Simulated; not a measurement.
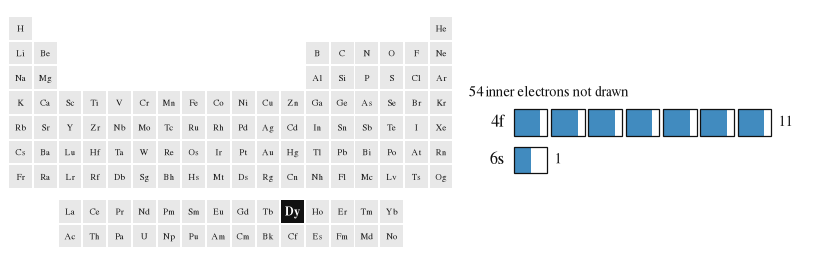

Fig. 1: Left, the place of dysprosium in the periodic table; right, the outer shells as the input fills them: a box for each of the 2l + 1 orbitals, shaded by the share of the shell that is filled, with the electron count at the right.

Dy: atomic calculation

- system: Dy, configuration [Xe] 4f11 6s1.
- method: Dirac Kohn-Sham, PBE, spin-unpolarised, spherical densities, finite nucleus (a radial solver)

**What the run reported**

```tsv
quantity	value
outcome	not converged
total energy	−12167.0348 hartree
kinetic energy	13346.9177 hartree
electron–nucleus energy	−30021.6587 hartree
Hartree energy	4772.6111 hartree
exchange–correlation energy	−264.904941 hartree
SCF iterations	170
hardware	1 CPU thread, shared host
wall time	1.9 s
```

**What went wrong**

The run did not meet its convergence test in 170 iterations, so its last values are not results.

**Input file**
```
Z 66
configuration [Xe] 4f11 6s1
relativity Dirac
functional pbe,pbe
spin unpolarised
j_filling average
nucleus finite rms 5.2218 fm
c 137.035999084
```

Energies in input and log are in hartree, lengths in bohr (the nuclear radius in fm).

**Log**
```
1s1/2   1   2.0000       -1969.31684887
2s1/2   1   2.0000        -327.67592149
2p1/2   1   2.0000        -311.66096772
2p3/2   1   4.0000        -282.25315607
3s1/2   1   2.0000         -72.83578329
3p1/2   1   2.0000         -65.84356884
3p3/2   1   4.0000         -59.73585314
3d3/2   1   4.0000         -47.71010224
3d5/2   1   6.0000         -46.37627066
4s1/2   1   2.0000         -14.30788596
4p1/2   1   2.0000         -11.54919681
4p3/2   1   4.0000         -10.18624276
4d3/2   1   4.0000          -5.64341554
4d5/2   1   6.0000          -5.39695336
4f5/2   1   4.7143          -0.03328515
4f7/2   1   6.2857          -0.00285241
5s1/2   1   2.0000          -1.72647629
5p1/2   1   2.0000          -0.99736119
5p3/2   1   4.0000          -0.83232731
6s1/2   1   1.0000          -0.14754510
Etot -12167.034796287977
Ekin 13346.917743032314
Encl -30021.658688782147
Eh 4772.611090154185
Exc -264.90494069232943
err 0.1952899850106182
it 170
```
